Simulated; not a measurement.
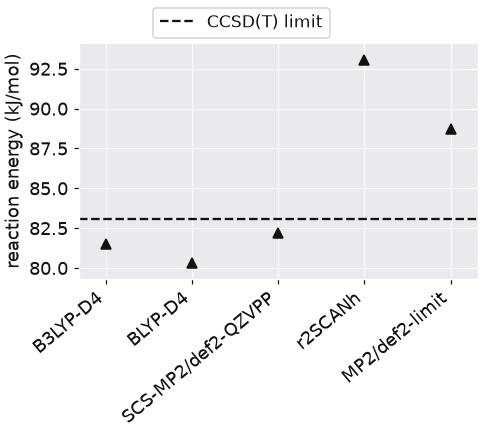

Electronic reaction energy of CH₆SSi₂ (C[SiH]1[SiH2]S1) → CH₆SSi₂ (C1[SiH2][SiH2]S1) (SMILES in brackets) at several levels (functionals in def2-TZVPP unless a basis is named), isolated molecules at PBE0-D4 triple-zeta geometries, minima by their frequencies, no zero-point or thermal terms. The line is frozen-core CCSD(T) at the basis limit (MP2 extrapolated from triple and quadruple zeta, plus CCSD(T) less MP2 in a smaller set). No dispersion term is added to r2SCANh. The distance of SCS-MP2/def2-QZVPP to the limit includes basis error.

Question: What do zero-point energy and temperature add?

Answer: Zero-point change −4.7 kJ/mol; at 298.15 K and 1 bar the CCSD(T) limit plus thermal terms gives an enthalpy of reaction of 76.9 and a free energy of 79.6 kJ/mol (harmonic PBE0-D4 modes, ideal gas).

Question: What range do the values span, the line included?

Answer: From 80.3 kJ/mol (BLYP-D4) to 93.1 kJ/mol (r2SCANh).
